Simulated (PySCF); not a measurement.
**doublet [N2H5]2+: levels of theory compared**

We compute a comparison of 6 runs (UB2PLYP/STO-3G, UB3LYP/STO-3G, UM06-2X/STO-3G, UPBE0/STO-3G, UCCSDT/STO-3G, UCISD/STO-3G) of doublet [N2H5]2+. The job is set up through a Python script.

The calculation is run with PySCF 2.14.0.

2 further runs of the same task are left out: 2 set aside as unsound or not needed.

## 1. The molecule

[N2H5]2+ has 7 atoms, charge +2, and is taken as a doublet. As SMILES of the parent species, `N[NH3+]`. The coordinates come from a GFN2-xTB relaxation. That shape belongs to the parent species and isn't relaxed for this state.

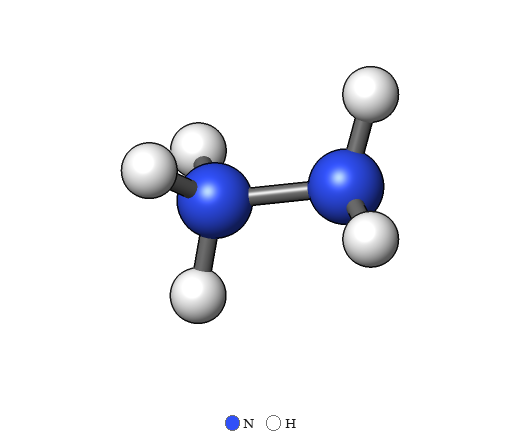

Viewed from a chosen angle; nitrogen blue, hydrogen white.

## 2. The energy at UB2PLYP/STO-3G (run 1)

Input file mol.xyz:

```xyz
7
H5N2
N     -0.438190    -0.751510     0.037660
N      0.122150     0.559720    -0.036280
H     -0.219510    -1.215240     0.914850
H     -0.152390    -1.337080    -0.741980
H     -0.205920     0.998530    -0.915880
H     -0.267800     1.119300     0.743960
H      1.161650     0.626280    -0.002340
```

Input file job.py:

```python
from pyscf import gto, dft, mp

system = gto.Mole()
system.atom = 'mol.xyz'
system.verbose = 3
system.spin = 1
system.basis = 'sto-3g'
system.max_memory = 1860
system.charge = 2
system.build()

ks = dft.UKS(system)
ks.xc = '0.53*HF + 0.47*B88, 0.73*LYP'
ks.grids.level = 5
ks.conv_tol = 1e-10
ks.kernel()
if not ks.converged:
    ks = ks.newton().run(ks.mo_coeff, ks.mo_occ)

pt = mp.MP2(ks, frozen=2).run()
e_final = ks.e_tot + 0.27 * pt.e_corr
print('PT2 part  %.8f' % (0.27 * pt.e_corr))
print('Final energy', e_final)
```

On the command line:

```sh
$ OMP_NUM_THREADS=1 python job.py
```

Standard output:

```text
converged SCF energy = -109.984363582716  <S^2> = 0.75411722  2S+1 = 2.004113
E(UMP2) = -110.106509217963  E_corr = -0.12214563524756
E(SCS-UMP2) = -110.11851963773  E_corr = -0.134156055014303
PT2 part  -0.03297932
Final energy -110.01734290423244
```

Run time: 4.2 s. Hardware: 1 thread of Arm Neoverse V1, shared host; peak memory 0.19 GiB.

## 3. The energy at UB3LYP/STO-3G (run 2)

Input file run.py:

```python
from pyscf import gto, dft

mol = gto.M(
    atom='''
N       -0.438190      -0.751510       0.037660
N        0.122150       0.559720      -0.036280
H       -0.219510      -1.215240       0.914850
H       -0.152390      -1.337080      -0.741980
H       -0.205920       0.998530      -0.915880
H       -0.267800       1.119300       0.743960
H        1.161650       0.626280      -0.002340
''',
    verbose=3,
    spin=1,
    charge=2,
    max_memory=1860,
    basis='sto-3g',
)

mf = dft.UKS(mol)
mf.xc = 'b3lyp'
mf.grids.level = 5
mf.conv_tol = 1e-10
mf.kernel()
if not mf.converged:
    mf = mf.newton().run(mf.mo_coeff, mf.mo_occ)

e_final = mf.e_tot
print(f'total energy: {e_final:.8f} hartree')
```

On the command line:

```sh
$ OMP_NUM_THREADS=1 python run.py
```

Standard output:

```text
WARN: HOMO -0.245136089357689 >= LUMO -0.245136089357688

converged SCF energy = -110.173687575506  <S^2> = 0.75237129  2S+1 = 2.0023699
total energy: -110.17368758 hartree
```

It took 4.5 s on 1 thread of Arm Neoverse V1, shared host; peak memory 0.19 GiB.

Runs 3 to 5 aren't shown in full; the table further down has their settings and results.

## 4. The energy at UCISD/STO-3G (run 6)

Input file job.py:

```python
from pyscf import gto, scf, ci

molecule = gto.Mole()
molecule.atom = '''
N     -0.438190    -0.751510     0.037660
N      0.122150     0.559720    -0.036280
H     -0.219510    -1.215240     0.914850
H     -0.152390    -1.337080    -0.741980
H     -0.205920     0.998530    -0.915880
H     -0.267800     1.119300     0.743960
H      1.161650     0.626280    -0.002340
'''
molecule.spin = 1
molecule.basis = 'sto-3g'
molecule.verbose = 4
molecule.charge = 2
molecule.max_memory = 1860
molecule.build()

mf = scf.UHF(molecule)
mf.conv_tol = 1e-10
mf.kernel()
if not mf.converged:
    mf = mf.newton().run(mf.mo_coeff, mf.mo_occ)

cisd = ci.CISD(mf, frozen=2)
cisd.kernel()
e_tot = cisd.e_tot
print('Final energy', e_tot)
```

On the command line:

```sh
$ OMP_NUM_THREADS=1 python job.py
```

Standard output:

```text
PySCF version 2.14.0

[... 91 lines left out ...]
converged SCF energy = -109.600775743547  <S^2> = 0.75958555  2S+1 = 2.0095627
[... 1 line left out ...]
******** <class 'pyscf.ci.ucisd.UCISD'> ********
CISD nocc = (np.int64(7), np.int64(6)), nmo = (13, 13)
frozen orbitals 2
max_cycle = 50
direct = 0
conv_tol = 1e-09
max_cycle = 50
max_space = 12
lindep = 0
nroots = 1
Init t2, MP2 energy = -0.0972683232252461
UCISD converged
E(UCISD) = -109.7227876984162  E_corr = -0.1220119548691528
Final energy -109.7227876984162
```

It took 0.74 s on 1 thread of Arm Neoverse V1, shared host; peak memory 0.1 GiB.

## 5. All runs side by side

```csv
run,level,frozen core orbitals,integration grid,energy (Eh),HOMO energy (eV),LUMO energy (eV),⟨S²⟩,wall time
1,UB2PLYP/STO-3G,2,5,-110.017343,-29.14,-17.55,0.754,4.2 s
2,UB3LYP/STO-3G,–,5,-110.173688,-26.86,-20.59,0.752,4.5 s
3,UM06-2X/STO-3G,–,5,-110.167266,-28.67,-18.01,0.753,6.6 s
4,UPBE0/STO-3G,–,5,-110.072331,-27.31,-20.01,0.753,4.2 s
5,UCCSDT/STO-3G,2,–,-109.730021,-32.27,-12.84,0.760,2.2 s
6,UCISD/STO-3G,2,–,-109.722788,-32.27,-12.84,0.760,0.74 s
```

## 6. Outcome

| quantity | value |
| --- | --- |
| run 6: total energy | -109.72279 Eh |
| run 6: HOMO energy (Hartree–Fock orbitals) (highest over α and β) | -32.27 eV |
| run 6: LUMO energy (Hartree–Fock orbitals) (lowest over α and β) | -12.84 eV |
| run 6: correlation energy (2 core orbitals frozen) | -122.0 mEh |
| run 6: ⟨S²⟩ of the reference determinant | 0.760 |

In words: Totals of different functionals can't be ranked against each other. In runs 1, 2, 3, 4, 5, 6 the basis is minimal, so the values are rough. All runs together took 22 s, the longest 6.6 s.
